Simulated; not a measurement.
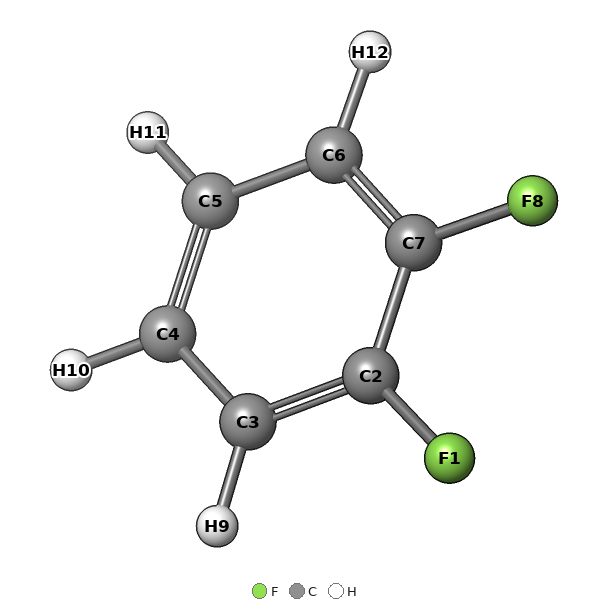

The atoms are numbered. The computed structure is the end point of a PBE0-D4/def2-TZVP optimisation.

Q: Describe the coordination of atom 2.

A: C2 has 3 neighbours (F1 at 1.33, C3 at 1.38, C7 at 1.39 Å); the arrangement is trigonal planar.

Q: What is the geometry at C4?

A: C4 has 3 neighbours (C3 at 1.39, C5 at 1.39, H10 at 1.08 Å); the arrangement is trigonal planar.

Q: Describe the coordination of atom 3.

A: C3 has 3 neighbours (C2 at 1.38, C4 at 1.39, H9 at 1.08 Å); the arrangement is trigonal planar.

Q: What is the dihedral angle F1–C2–C7–C6?

A: 180° in size, that is anti.

Cost: the PBE0-D4/def2-TZVP relaxation behind this took 20 s of wall time on one NVIDIA H100 GPU, with 2 threads of AMD EPYC 7R13. Shared host and GPU; development build.
